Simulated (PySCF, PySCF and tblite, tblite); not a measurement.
# C6H7N: conformers and averaged spectra

Which conformers does C6H7N (`CC[C@H]1C=C1C#N`) populate, and what do their averaged NMR parameters look like?

Programs: PySCF 2.14.0 with density-fitted response routines of our own, and tblite 0.8.0. All values are computed, except where a source is named. Atoms count from 0 throughout.

### 1 The starting structure

14 atoms, charge 0, multiplicity 1; geometry from: MMFF94s geometry.

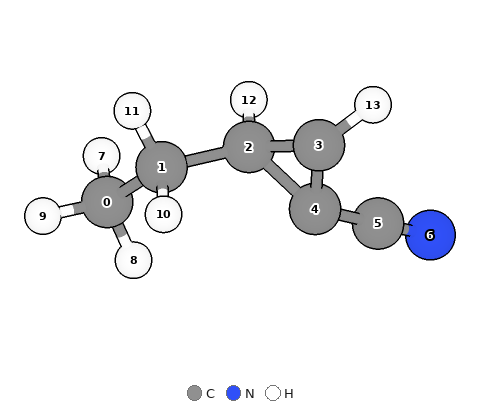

The starting geometry (carbon grey, nitrogen blue, hydrogen white), atoms numbered.

### 2 GFN2-xTB relaxation, conformer 1

What the job is given:

```
{"job": {"xc": "GFN2-xTB", "basis": "xTB", "kind": "relax"}, "charge": 0, "multiplicity": 1}
C     -1.646000    -1.043000    -0.297600
C     -1.154700     0.307600     0.199500
C      0.277800     0.538700    -0.194300
C      1.105300     1.436200     0.555400
C      1.360700     0.119800     0.647900
C      2.591400    -0.450800     0.264000
N      3.611400    -0.912500    -0.054600
H     -1.583600    -1.093300    -1.384000
H     -1.058900    -1.866700     0.119400
H     -2.703800    -1.189500    -0.003000
H     -1.273500     0.340100     1.297900
H     -1.781900     1.096000    -0.206100
H      0.412500     0.541700    -1.260400
H      1.842500     2.175400     0.293800
```

Run with:

```
> OMP_NUM_THREADS=1 python ens_run.py task.json out
```

This one command runs the whole study; its stages follow in the order run.

The log of the run:

```text
step      E/eV     max force
  0    -521.26573    3.665
  1    -521.43727    3.526
  2    -521.55101    4.477
  3    -521.64113    3.792
  4    -521.77092    1.037
  5    -521.89606    0.959
  6    -522.01413    0.939
  7    -522.05769    0.834
  8    -522.14412    1.090
  9    -522.19609    1.155
 10    -522.26299    1.215
 11    -522.31101    1.264
 12    -522.36814    0.877
 13    -522.40491    1.159
 14    -522.42780    0.965
 15    -522.44415    1.782
 16    -522.45936    0.475
 17    -522.47094    0.381
 18    -522.48479    0.446
 19    -522.50112    0.348
 20    -522.51443    0.366
 21    -522.52938    0.320
 22    -522.54317    0.308
 23    -522.55292    0.256
 24    -522.55815    0.198
 25    -522.56191    0.251
 26    -522.56559    0.237
 27    -522.56963    0.193
 28    -522.57417    0.201
 29    -522.57667    0.168
 30    -522.57923    0.125
 31    -522.58092    0.114
 32    -522.58267    0.113
 33    -522.58475    0.131
 34    -522.58715    0.147
 35    -522.58968    0.158
 36    -522.59262    0.146
 37    -522.59637    0.189
 38    -522.60055    0.214
 39    -522.60357    0.406
 40    -522.60439    0.403
 41    -522.60716    0.115
 42    -522.60907    0.173
 43    -522.61197    0.234
 44    -522.61343    0.184
 45    -522.61465    0.082
 46    -522.61523    0.067
 47    -522.61593    0.049
 48    -522.61657    0.049
 49    -522.61726    0.073
 50    -522.61780    0.090
 51    -522.61819    0.071
 52    -522.61848    0.049
 53    -522.61876    0.059
 54    -522.61909    0.075
 55    -522.61945    0.079
 56    -522.61981    0.079
 57    -522.62007    0.062
 58    -522.62025    0.043
 59    -522.62041    0.034
 60    -522.62041    0.034
 61    -522.62050    0.041
 62    -522.62066    0.082
 63    -522.62070    0.095
 64    -522.62084    0.050
 65    -522.62106    0.045
 66    -522.62117    0.040
 67    -522.62126    0.034
 68    -522.62137    0.035
 69    -522.62151    0.050
 70    -522.62166    0.049
 71    -522.62179    0.039
 72    -522.62189    0.033
 73    -522.62200    0.036
 74    -522.62211    0.037
 75    -522.62222    0.026
 76    -522.62231    0.028
 77    -522.62242    0.036
 78    -522.62255    0.043
 79    -522.62268    0.032
 80    -522.62279    0.025
 81    -522.62288    0.023
 82    -522.62293    0.023
 83    -522.62296    0.017
 84    -522.62299    0.015
 85    -522.62302    0.017
 86    -522.62306    0.021
 87    -522.62308    0.014
 88    -522.62311    0.013
 89    -522.62313    0.016
 90    -522.62317    0.025
 91    -522.62320    0.024
 92    -522.62323    0.015
 93    -522.62325    0.013
 94    -522.62327    0.016
 95    -522.62329    0.020
 96    -522.62331    0.018
 97    -522.62333    0.011
 98    -522.62335    0.012
 99    -522.62338    0.016
100    -522.62341    0.019
101    -522.62345    0.018
102    -522.62348    0.015
103    -522.62350    0.013
104    -522.62352    0.015
105    -522.62355    0.013
106    -522.62356    0.012
107    -522.62358    0.012
108    -522.62360    0.011
109    -522.62362    0.014
110    -522.62366    0.022
111    -522.62371    0.025
112    -522.62377    0.020
113    -522.62382    0.021
114    -522.62385    0.017
115    -522.62389    0.016
116    -522.62392    0.016
117    -522.62395    0.015
118    -522.62397    0.010
119    -522.62399    0.008
120    -522.62400    0.008
121    -522.62401    0.008
122    -522.62401    0.007
123    -522.62402    0.005
124    -522.62402    0.005
125    -522.62403    0.014
126    -522.62403    0.016
127    -522.62404    0.017
128    -522.62405    0.017
129    -522.62407    0.013
130    -522.62408    0.016
131    -522.62412    0.025
132    -522.62415    0.024
133    -522.62417    0.015
134    -522.62420    0.016
135    -522.62422    0.024
136    -522.62425    0.024
137    -522.62427    0.014
138    -522.62428    0.007
139    -522.62429    0.007
140    -522.62429    0.006
141    -522.62429    0.003
```

The energy fell by 1.359 eV, and the atoms moved 0.47 Å (root mean square).

GFN2-xTB relaxation, conformer 2:

What the job is given:

```
{"job": {"xc": "GFN2-xTB", "basis": "xTB", "kind": "relax"}, "charge": 0, "multiplicity": 1}
C     -1.988300     0.678000    -0.035400
C     -0.662900     0.541000    -0.752400
C      0.400800    -0.006200     0.178800
C      0.610900    -1.408200     0.298000
C      1.527700    -0.712500    -0.350700
C      2.877600    -0.640000     0.030500
N      3.993400    -0.573800     0.361100
H     -2.739700     1.100400    -0.711900
H     -2.353600    -0.291800     0.324700
H     -1.918100     1.346700     0.834400
H     -0.342900     1.519300    -1.107500
H     -0.792600    -0.103800    -1.625000
H      0.553200     0.613600     1.061500
H      0.833900    -2.063300     1.140800
```

The log of the run:

```text
step      E/eV     max force
  0    -521.24203    4.440
  1    -521.34331    4.457
  2    -521.53393    4.404
  3    -521.53410    4.934
  4    -521.73124    1.075
  5    -521.81958    1.039
  6    -522.01492    1.049
  7    -522.06061    0.762
  8    -522.12563    1.234
  9    -522.18826    1.084
 10    -522.26445    1.054
 11    -522.30832    1.173
 12    -522.35934    0.932
 13    -522.39431    1.000
 14    -522.41654    0.790
 15    -522.43466    0.891
 16    -522.44704    0.446
 17    -522.46064    0.795
 18    -522.47178    0.504
 19    -522.49081    0.445
 20    -522.50259    0.432
 21    -522.51499    0.332
 22    -522.52444    0.322
 23    -522.53153    0.197
 24    -522.53606    0.381
 25    -522.53974    0.214
 26    -522.54371    0.190
 27    -522.54872    0.252
 28    -522.55368    0.315
 29    -522.55952    0.340
 30    -522.56505    0.342
 31    -522.57034    0.318
 32    -522.57603    0.264
 33    -522.58270    0.278
 34    -522.58910    0.226
 35    -522.59422    0.183
 36    -522.59836    0.178
 37    -522.60223    0.192
 38    -522.60550    0.237
 39    -522.60539    0.682
 40    -522.60869    0.096
 41    -522.60925    0.052
 42    -522.60979    0.034
 43    -522.60979    0.034
 44    -522.60988    0.025
 45    -522.61001    0.057
 46    -522.61005    0.035
 47    -522.61009    0.027
 48    -522.61013    0.071
 49    -522.61018    0.015
 50    -522.61019    0.013
 51    -522.61022    0.014
 52    -522.61024    0.018
 53    -522.61028    0.017
 54    -522.61030    0.014
 55    -522.61033    0.016
 56    -522.61036    0.018
 57    -522.61041    0.022
 58    -522.61047    0.024
 59    -522.61054    0.024
 60    -522.61061    0.024
 61    -522.61068    0.026
 62    -522.61075    0.026
 63    -522.61082    0.022
 64    -522.61088    0.021
 65    -522.61093    0.018
 66    -522.61098    0.022
 67    -522.61103    0.021
 68    -522.61109    0.021
 69    -522.61114    0.020
 70    -522.61119    0.021
 71    -522.61124    0.020
 72    -522.61129    0.017
 73    -522.61134    0.018
 74    -522.61138    0.016
 75    -522.61141    0.016
 76    -522.61143    0.011
 77    -522.61144    0.009
 78    -522.61145    0.009
 79    -522.61146    0.010
 80    -522.61147    0.011
 81    -522.61149    0.011
 82    -522.61150    0.011
 83    -522.61152    0.015
 84    -522.61155    0.017
 85    -522.61160    0.016
 86    -522.61165    0.021
 87    -522.61171    0.022
 88    -522.61178    0.022
 89    -522.61187    0.026
 90    -522.61197    0.022
 91    -522.61204    0.017
 92    -522.61207    0.014
 93    -522.61209    0.013
 94    -522.61212    0.012
 95    -522.61215    0.014
 96    -522.61217    0.011
 97    -522.61219    0.008
 98    -522.61220    0.009
 99    -522.61221    0.007
100    -522.61221    0.007
101    -522.61221    0.004
102    -522.61222    0.006
103    -522.61222    0.008
104    -522.61223    0.009
105    -522.61224    0.011
106    -522.61225    0.008
107    -522.61225    0.004
```

The energy fell by 1.370 eV, and the atoms moved 0.46 Å (root mean square).

GFN2-xTB relaxation, conformer 3:

What the job is given:

```
{"job": {"xc": "GFN2-xTB", "basis": "xTB", "kind": "relax"}, "charge": 0, "multiplicity": 1}
C     -1.611800     0.662300     0.732500
C     -0.797000    -0.607500     0.754400
C      0.392600    -0.671900    -0.156700
C      0.377800    -0.050200    -1.468600
C      1.144500     0.497700    -0.512600
C      2.538400     0.643300    -0.649800
N      3.694400     0.754900    -0.757200
H     -1.013700     1.543100     1.011900
H     -2.043200     0.838100    -0.257600
H     -2.452600     0.590900     1.450400
H     -1.453400    -1.461400     0.535300
H     -0.435800    -0.771000     1.790300
H      0.919400    -1.602000    -0.060400
H      0.739800    -0.366800    -2.434200
```

The log of the run:

```text
step      E/eV     max force
  0    -521.27429    3.622
  1    -521.41896    4.317
  2    -521.51201    4.819
  3    -521.63341    2.942
  4    -521.74019    1.060
  5    -521.87244    0.945
  6    -521.97435    0.809
  7    -522.01169    0.839
  8    -522.11095    1.075
  9    -522.15506    1.001
 10    -522.22967    1.421
 11    -522.27922    1.122
 12    -522.32441    0.657
 13    -522.35409    0.949
 14    -522.37450    1.056
 15    -522.39423    0.636
 16    -522.40310    0.347
 17    -522.42017    0.539
 18    -522.42932    0.498
 19    -522.44607    0.368
 20    -522.45998    0.296
 21    -522.47293    0.287
 22    -522.48333    0.339
 23    -522.49572    0.392
 24    -522.50869    0.522
 25    -522.52231    0.429
 26    -522.53831    0.371
 27    -522.55725    0.389
 28    -522.56984    0.293
 29    -522.57945    0.266
 30    -522.58403    0.191
 31    -522.58754    0.231
 32    -522.59016    0.174
 33    -522.59180    0.247
 34    -522.59295    0.100
 35    -522.59395    0.080
 36    -522.59501    0.080
 37    -522.59567    0.092
 38    -522.59621    0.087
 39    -522.59673    0.067
 40    -522.59738    0.070
 41    -522.59805    0.076
 42    -522.59869    0.078
 43    -522.59938    0.089
 44    -522.60039    0.098
 45    -522.60196    0.101
 46    -522.60397    0.088
 47    -522.60561    0.085
 48    -522.60653    0.094
 49    -522.60711    0.079
 50    -522.60754    0.093
 51    -522.60782    0.067
 52    -522.60803    0.044
 53    -522.60822    0.037
 54    -522.60822    0.037
 55    -522.60830    0.036
 56    -522.60849    0.094
 57    -522.60853    0.132
 58    -522.60868    0.057
 59    -522.60886    0.040
 60    -522.60908    0.094
 61    -522.60929    0.104
 62    -522.60953    0.068
 63    -522.60974    0.045
 64    -522.60993    0.046
 65    -522.61009    0.049
 66    -522.61024    0.034
 67    -522.61036    0.032
 68    -522.61046    0.032
 69    -522.61054    0.029
 70    -522.61060    0.025
 71    -522.61065    0.019
 72    -522.61071    0.036
 73    -522.61078    0.042
 74    -522.61086    0.034
 75    -522.61094    0.026
 76    -522.61105    0.033
 77    -522.61117    0.044
 78    -522.61131    0.044
 79    -522.61145    0.041
 80    -522.61161    0.039
 81    -522.61180    0.048
 82    -522.61199    0.052
 83    -522.61215    0.035
 84    -522.61227    0.029
 85    -522.61237    0.038
 86    -522.61246    0.031
 87    -522.61255    0.030
 88    -522.61261    0.020
 89    -522.61266    0.021
 90    -522.61273    0.027
 91    -522.61281    0.030
 92    -522.61291    0.034
 93    -522.61302    0.034
 94    -522.61315    0.040
 95    -522.61331    0.041
 96    -522.61350    0.043
 97    -522.61368    0.042
 98    -522.61380    0.031
 99    -522.61388    0.024
100    -522.61396    0.027
101    -522.61404    0.026
102    -522.61412    0.034
103    -522.61417    0.027
104    -522.61420    0.015
105    -522.61422    0.014
106    -522.61425    0.016
107    -522.61426    0.017
108    -522.61428    0.015
109    -522.61431    0.017
110    -522.61435    0.019
111    -522.61440    0.032
112    -522.61444    0.021
113    -522.61449    0.019
114    -522.61452    0.020
115    -522.61455    0.016
116    -522.61457    0.014
117    -522.61458    0.009
118    -522.61459    0.008
119    -522.61459    0.012
120    -522.61460    0.011
121    -522.61460    0.009
122    -522.61460    0.009
123    -522.61460    0.005
124    -522.61460    0.004
```

The energy fell by 1.340 eV, and the atoms moved 0.53 Å (root mean square).

### 3 Shieldings, conformer 1: PBE0/pcSseg-1

What the job is given:

```
{"job": {"xc": "PBE0", "basis": "pcSseg-1", "kind": "nmr", "pop": true}, "charge": 0, "multiplicity": 1}
C     -1.452142    -1.088758    -0.249685
C     -1.079080     0.320436     0.202182
C      0.209743     0.776164    -0.447449
C      1.210445     1.591184     0.294203
C      1.541610     0.331855     0.132122
C      2.383022    -0.738781     0.307982
N      3.061621    -1.657644     0.443564
H     -1.578559    -1.120618    -1.329680
H     -0.670323    -1.793787     0.025361
H     -2.381849    -1.405796     0.215894
H     -0.965761     0.339124     1.288874
H     -1.879690     1.015165    -0.065502
H      0.142939     0.884742    -1.528062
H      1.457347     2.546243     0.688030
```

The log of the run:

```text
coarse grid: 11920 points
cycle   1  E = -287.0161842017  dE =  1.087e+00  |g| = 4.537e-01  |ddm| = 3.489e+00
cycle   2  E = -286.8957317193  dE =  1.205e-01  |g| = 8.684e-01  |ddm| = 1.339e+00
cycle   3  E = -287.0646147913  dE = -1.689e-01  |g| = 1.616e-01  |ddm| = 9.131e-01
cycle   4  E = -287.0704940490  dE = -5.879e-03  |g| = 4.202e-02  |ddm| = 1.573e-01
cycle   5  E = -287.0708938718  dE = -3.998e-04  |g| = 1.116e-02  |ddm| = 5.289e-02
cycle   6  E = -287.0709219960  dE = -2.812e-05  |g| = 2.987e-03  |ddm| = 1.520e-02
cycle   7  E = -287.0709240028  dE = -2.007e-06  |g| = 1.050e-03  |ddm| = 3.640e-03
final grid: 115848 points
cycle   8  E = -287.1130433367  dE = -2.904e-05  |g| = 7.130e-03  |ddm| = 3.597e-02
cycle   9  E = -287.1130368447  dE =  6.492e-06  |g| = 8.756e-03  |ddm| = 1.519e-02
cycle  10  E = -287.1130556911  dE = -1.885e-05  |g| = 1.820e-03  |ddm| = 9.288e-03
cycle  11  E = -287.1130565446  dE = -8.536e-07  |g| = 3.374e-04  |ddm| = 2.179e-03
cycle  12  E = -287.1130565679  dE = -2.331e-08  |g| = 1.218e-04  |ddm| = 4.302e-04
cycle  13  E = -287.1130565701  dE = -2.123e-09  |g| = 7.536e-05  |ddm| = 1.531e-04
cycle  14  E = -287.1130565713  dE = -1.216e-09  |g| = 1.849e-05  |ddm| = 7.376e-05
cycle  15  E = -287.1130565714  dE = -7.878e-11  |g| = 3.424e-06  |ddm| = 1.983e-05
converged SCF energy = -287.1130565714

GIAO shielding tensors (ppm)
atom      isotropic    diamagn.    paramagn.     s11        s22        s33       span
  0 C      172.107     247.309     -75.202    161.123    169.519    185.680     24.557
  1 C      151.276     245.997     -94.721    130.056    150.126    173.644     43.588
  2 C      156.275     240.985     -84.710    106.159    136.595    226.071    119.912
  3 C       43.439     254.346    -210.907    -94.822     47.083    178.057    272.880
  4 C       74.031     254.976    -180.944    -62.579     95.824    188.848    251.427
  5 C       70.649     259.892    -189.243    -49.351    -36.848    298.146    347.497
  6 N      -90.143     341.164    -431.307   -222.280   -215.507    167.357    389.637
  7 H       30.564      29.932       0.632     27.094     28.317     36.281      9.187
  8 H       30.432      31.271      -0.838     25.698     29.653     35.945     10.247
  9 H       30.519      28.763       1.756     26.003     27.652     37.902     11.899
 10 H       31.144      30.591       0.553     27.209     30.246     35.977      8.769
 11 H       29.593      29.594      -0.001     24.958     28.781     35.039     10.081
 12 H       29.661      29.674      -0.012     24.269     27.277     37.438     13.168
 13 H       23.638      32.512      -8.874     19.710     24.784     26.421      6.710
```

Run time: 48 s. Hardware: 1 thread of Intel Xeon at 2.50GHz, shared host; peak memory 0.71 GiB.

Key values: HOMO -7.83 eV, LUMO -1.87 eV; dipole 4.12 D.

### 4 Shieldings, conformer 2: PBE0/pcSseg-1

What the job is given:

```
{"job": {"xc": "PBE0", "basis": "pcSseg-1", "kind": "nmr", "pop": false}, "charge": 0, "multiplicity": 1}
C     -1.979184     0.629023    -0.182791
C     -0.513652     0.577923    -0.606386
C      0.362058     0.086663     0.526477
C      0.621678    -1.366929     0.722035
C      1.634151    -0.687894     0.235958
C      2.920055    -0.595258    -0.237910
N      3.992321    -0.491065    -0.640768
H     -2.598154     0.996397    -0.997351
H     -2.329430    -0.361960     0.097008
H     -2.104790     1.291430     0.670786
H     -0.186973     1.576648    -0.907581
H     -0.401506    -0.085403    -1.467467
H      0.351155     0.734316     1.401021
H      0.231592    -2.304366     1.033979
```

The log of the run:

```text
coarse grid: 11920 points
cycle   1  E = -287.0165321211  dE =  1.086e+00  |g| = 4.540e-01  |ddm| = 3.501e+00
cycle   2  E = -286.8954268620  dE =  1.211e-01  |g| = 8.721e-01  |ddm| = 1.336e+00
cycle   3  E = -287.0650553872  dE = -1.696e-01  |g| = 1.604e-01  |ddm| = 9.137e-01
cycle   4  E = -287.0708600614  dE = -5.805e-03  |g| = 4.105e-02  |ddm| = 1.564e-01
cycle   5  E = -287.0712422300  dE = -3.822e-04  |g| = 1.117e-02  |ddm| = 5.289e-02
cycle   6  E = -287.0712716734  dE = -2.944e-05  |g| = 3.102e-03  |ddm| = 1.622e-02
cycle   7  E = -287.0712736595  dE = -1.986e-06  |g| = 1.115e-03  |ddm| = 3.401e-03
final grid: 115848 points
cycle   8  E = -287.1129660659  dE = -2.993e-05  |g| = 6.830e-03  |ddm| = 3.413e-02
cycle   9  E = -287.1129620179  dE =  4.048e-06  |g| = 8.007e-03  |ddm| = 1.381e-02
cycle  10  E = -287.1129776077  dE = -1.559e-05  |g| = 1.642e-03  |ddm| = 7.861e-03
cycle  11  E = -287.1129782433  dE = -6.356e-07  |g| = 4.122e-04  |ddm| = 1.845e-03
cycle  12  E = -287.1129782806  dE = -3.733e-08  |g| = 1.586e-04  |ddm| = 5.331e-04
cycle  13  E = -287.1129782848  dE = -4.168e-09  |g| = 7.347e-05  |ddm| = 1.850e-04
cycle  14  E = -287.1129782860  dE = -1.270e-09  |g| = 1.558e-05  |ddm| = 8.521e-05
cycle  15  E = -287.1129782861  dE = -5.298e-11  |g| = 3.397e-06  |ddm| = 1.641e-05
converged SCF energy = -287.1129782861

GIAO shielding tensors (ppm)
atom      isotropic    diamagn.    paramagn.     s11        s22        s33       span
  0 C      172.595     245.952     -73.357    162.444    169.115    186.226     23.781
  1 C      151.694     245.651     -93.957    129.619    151.638    173.824     44.205
  2 C      156.540     240.022     -83.482    105.651    137.506    226.463    120.812
  3 C       44.194     252.238    -208.044    -94.271     45.915    180.937    275.208
  4 C       72.574     257.501    -184.927    -64.941     96.270    186.394    251.335
  5 C       71.087     260.003    -188.915    -48.083    -36.809    298.154    346.237
  6 N      -90.257     341.069    -431.327   -223.385   -216.892    169.505    392.890
  7 H       30.505      28.015       2.490     25.927     27.729     37.860     11.933
  8 H       30.699      29.630       1.069     26.257     29.358     36.482     10.225
  9 H       30.604      29.001       1.603     26.812     28.541     36.460      9.647
 10 H       29.495      30.320      -0.825     24.712     29.301     34.472      9.760
 11 H       31.156      30.695       0.462     26.749     31.038     35.682      8.934
 12 H       29.700      29.634       0.066     24.150     27.621     37.330     13.180
 13 H       23.566      32.136      -8.570     19.735     24.733     26.231      6.496
```

Wall time 41 s (1 thread of Intel Xeon at 2.50GHz, shared host); peak memory 0.73 GiB.

Key values: HOMO -7.83 eV, LUMO -1.88 eV; dipole 4.20 D.

[end of part 1 of 2]
